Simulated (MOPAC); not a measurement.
**CH3BrGe (SMILES [CH3][Ge][Br]) at MNDO**

Aim: the vertical ionisation energy of CH3BrGe at MNDO, from 2 runs. 

The results are computed with MOPAC 23.2.5.

11 further runs of the same task are left out: 11 set aside as unsound or not needed.

**1. Starting point**

CH3BrGe has 6 atoms, charge 0, and is taken as a singlet. As SMILES, `[CH3][Ge][Br]`. Geometry: optimised at MNDO.

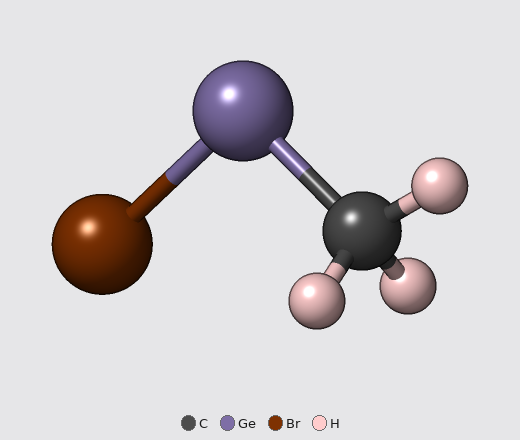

The structure, seen from a chosen angle (carbon dark grey, germanium purple, bromine brown, hydrogen pink).

**2. The harmonic vibrations at MNDO**

Contents of mol.mop:

```
MNDO FORCE THERMO(298,398,100) THREADS=1 AUX(PRECISION=6)
CH3BrGe charge 0
[CH3][Ge][Br]
C     -0.455877 +1     0.411323 +1    -0.220149 +1
Ge     0.173170 +1    -0.338007 +1     1.411427 +1
Br     1.898095 +1    -1.738695 +1     0.636197 +1
H      0.330838 +1     0.992227 +1    -0.741223 +1
H     -1.309295 +1     1.100535 +1    -0.072539 +1
H     -0.799545 +1    -0.366296 +1    -0.930718 +1
```

On the command line:

```console
mopac mol.mop
```

mol.out:

```text
MOPAC v23.2.5
MNDO CALCULATION RESULTS
[...]
           Empirical Formula: C H3 Ge Br  =     6 atoms
      MOLECULAR POINT GROUP   :   Cs
[...]
 DIPOLE           X         Y         Z       TOTAL
 POINT-CHG.     2.700    -6.765    -0.001     7.284
 HYBRID        -3.669     2.284     0.001     4.322
 SUM           -0.969    -4.481     0.001     4.585
          GRADIENT NORM =   0.06362
[...]
          ZERO POINT ENERGY      24.062 KCAL/MOL
[...]
 FREQUENCY           152.09         C 1 -- Ge2         +29.9% (494.5%)      4.3%
[...]
 FREQUENCY           165.82         C 1 -- H 4         +34.4% (379.5%)      0.7%
[...]
 FREQUENCY          1446.30         C 1 -- H 6         +38.6% ( 54.8%)      0.7%
[...]
 FREQUENCY          3245.55         C 1 -- H 6         +49.2% ( 72.1%)     96.3%
[...]
 FREQUENCY          3258.86         C 1 -- H 5         +53.1% ( 74.8%)     98.4%
[...]
 FREQUENCY          3336.32         C 1 -- H 5         +47.0% ( 66.4%)     98.1%
[...]
   TEMP. (K)   PARTITION FUNCTION   H.O.F.    ENTHALPY  HEAT CAPACITY ENTROPY
                                   KCAL/MOL   CAL/MOLE    CAL/K/MOL  CAL/K/MOL
 298.00  VIB.     0.5245D+01                  1291.1773     8.2577     7.6262
         ROT.     0.1428D+06                   888.2803     2.9808    26.5675
         INT.     0.7490D+06                  2179.4576    11.2385    34.1936
         TRA.     0.2096D+28                  1480.4672     4.9680    41.2538
         TOT.                       14.050    3659.9248    16.2065    75.4475
 298.00  VIB.     0.5245D+01                  1291.1773     8.2577     7.6262
         ROT.     0.1428D+06                   888.2803     2.9808    26.5675
[...]
           FORCE CONSTANT IN CARTESIAN COORDINATES (Millidynes/A)
    ATOM   CHEMICAL       X               Y               Z
   NUMBER   SYMBOL  FORCE CONSTANT  FORCE CONSTANT  FORCE CONSTANT
      1       C        6.641328        8.123541        7.857030
      2      Ge        3.386701        1.999439        0.151230
      3      Br        0.210880        1.714946        0.003179
      4       H        1.291546        1.804509        4.115602
      5       H        1.378898        5.266394        0.691778
      6       H        1.291627        1.804502        4.115528
[...]
 * JOB ENDED NORMALLY *
[...]
```

Wall time 0.1 s (1 thread of Intel Xeon Platinum 8375C at 2.90GHz (Ice Lake), shared host).

**3. The doublet cation: the energy at MNDO**

Contents of run.mop:

```
MNDO DOUBLET CHARGE=1 DISP 1SCF AUX(PRECISION=9) THREADS=1


C     -0.455877 +1     0.411323 +1    -0.220149 +1
Ge     0.173170 +1    -0.338007 +1     1.411427 +1
Br     1.898095 +1    -1.738695 +1     0.636197 +1
H      0.330838 +1     0.992227 +1    -0.741223 +1
H     -1.309295 +1     1.100535 +1    -0.072539 +1
H     -0.799545 +1    -0.366296 +1    -0.930718 +1
```

On the command line:

```console
mopac run.mop
```

run.out:

```text
MOPAC v23.2.5
MNDO CALCULATION RESULTS
[...]
           Empirical Formula: C H3 Ge Br  =     6 atoms
      MOLECULAR POINT GROUP   :   Cs
[...]
     SCF FIELD WAS ACHIEVED
[...]
                              SUM =        202.12258 KCAL/MOL = FINAL HEAT OF FORMATION
          TOTAL ENERGY            =       -589.61396 EV
          ELECTRONIC ENERGY       =      -1244.90072 EV
          CORE-CORE REPULSION     =        655.28676 EV
          COSMO AREA              =        117.41 SQUARE ANGSTROMS
          COSMO VOLUME            =        109.05 CUBIC ANGSTROMS
          IONIZATION POTENTIAL    =         16.070028 EV
          ALPHA SOMO LUMO (EV)    =        -16.070 -7.596
          BETA  SOMO LUMO (EV)    =        -16.284 -7.820
          NO. OF ALPHA ELECTRONS  =          9
          NO. OF BETA  ELECTRONS  =          8
          MOLECULAR WEIGHT        =        167.5287         POINT GROUP:  Cs
[...]
                             CARTESIAN COORDINATES
   1    C       -0.455877000     0.411323000    -0.220149000
   2   Ge        0.173170000    -0.338007000     1.411427000
   3   Br        1.898095000    -1.738695000     0.636197000
   4    H        0.330838000     0.992227000    -0.741223000
   5    H       -1.309295000     1.100535000    -0.072539000
   6    H       -0.799545000    -0.366296000    -0.930718000
           Empirical Formula: C H3 Ge Br  =     6 atoms
      MOLECULAR POINT GROUP   :   Cs
[...]
              NET ATOMIC CHARGES AND DIPOLE CONTRIBUTIONS
  ATOM NO.   TYPE          CHARGE      No. of ELECS.   s-Pop       p-Pop
    1          C          -0.464776        4.4648     1.27455     3.19023
    2         Ge           1.578650        2.4213     1.21268     1.20867
    3         Br          -0.322998        7.3230     1.99543     5.32757
    4          H           0.075682        0.9243     0.92432
    5          H           0.057225        0.9428     0.94277
    6          H           0.076216        0.9238     0.92378
 DIPOLE           X         Y         Z       TOTAL
 POINT-CHG.    -5.647     4.240     5.308     8.834
 HYBRID        -0.228     0.349    -1.195     1.266
 SUM           -5.875     4.589     4.113     8.514
[...]
                    (S**2)  =    0.756477
[...]
 * JOB ENDED NORMALLY *
[...]
```

Wall time 0.04 s (1 thread of Intel Xeon Platinum 8375C at 2.90GHz (Ice Lake), shared host).

**4. Summary of results**

At MNDO:

| quantity | value |
| --- | --- |
| run 2, MNDO: heat of formation | 14.1 kcal/mol |
| run 2, MNDO: lowest harmonic wavenumber | 152 cm⁻¹ |
| run 2, MNDO: highest harmonic wavenumber | 3336 cm⁻¹ |
| run 2, MNDO: zero-point energy | 100.7 kJ/mol |
| doublet cation: total energy | -21.66791 Eh |
| doublet cation: HOMO energy (over α and β) | -16.07 eV |
| doublet cation: LUMO energy (over α and β) | -7.82 eV |
| doublet cation: heat of formation | 202.1 kcal/mol |
| doublet cation: ⟨S²⟩ | 0.756 |
| vertical ionisation energy (to the doublet cation) | 8.156 eV |

Removing an electron at fixed nuclei costs 8.16 eV (188 kcal/mol). All 12 modes (run 2, MNDO) are real, so the shape is a minimum at this level.
